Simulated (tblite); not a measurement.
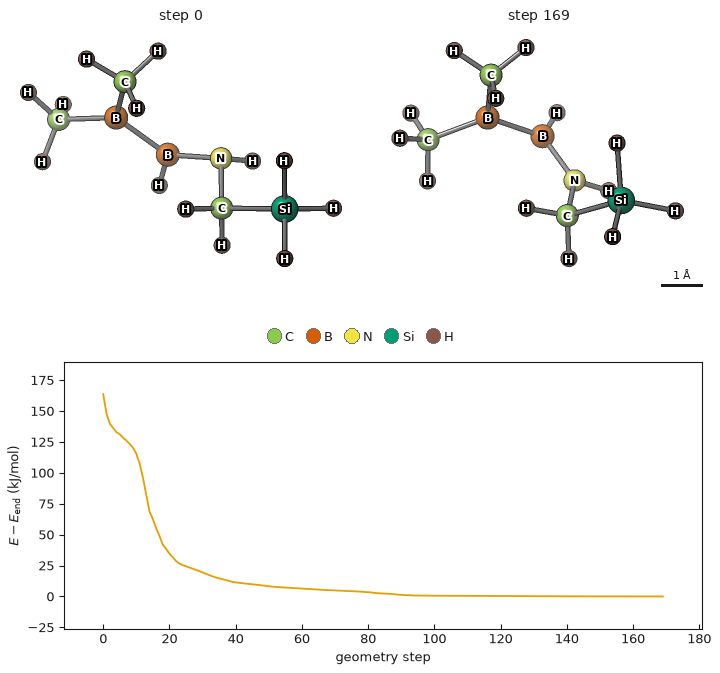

First and last geometry of a relaxation of C₃H₁₃B₂NSi, with the history of the run. A ball-and-stick model, seen from a free direction.

Computed with tblite 0.8.0, GFN2-xTB geometry optimisation, gas phase. 

What do the curves and the structures tell?

Answer. It converged. After 169 geometry steps the energy has fallen by 163.7 kJ/mol. An H atom moves most after the best rigid fit: 2.05 Å. Largest moves by element: H 2.05 Å, N 0.83 Å, C 0.74 Å, B 0.64 Å, Si 0.56 Å. Near-neighbour distances that change, for instance: B–N 1.527 → 1.384 Å, H–N 1.055 → 1.010 Å, C–Si 1.877 → 1.910 Å, C–H 1.116 → 1.088 Å. Bond angles that change, for instance: B–N–C 110.1° → 126.5°, B–N–H 105.9° → 121.9°, N–B–H 120.2° → 114.7°. Among other motions, groups turn about B–B by about 90°, B–C by about 30°, B–C by about 25°.

```csv
step,"E − E(0), kJ/mol"
0,0.00
1,-15.89
2,-23.94
3,-27.43
4,-30.83
5,-32.41
6,-35.28
7,-37.65
8,-40.32
9,-43.39
10,-48.27
18,-121.90
27,-141.20
35,-149.07
43,-153.28
52,-155.97
60,-157.39
69,-158.69
77,-159.67
85,-161.34
94,-162.90
102,-163.12
110,-163.20
119,-163.33
127,-163.49
136,-163.56
144,-163.61
152,-163.63
161,-163.69
169,-163.70
```

Timing: a run of the GFN2-xTB geometry optimisation behind this (20 atoms in its input) took 3 s of wall time on one thread of Intel Xeon at 2.7 GHz, with a peak memory of 0.18 GiB. The host was shared with other jobs.
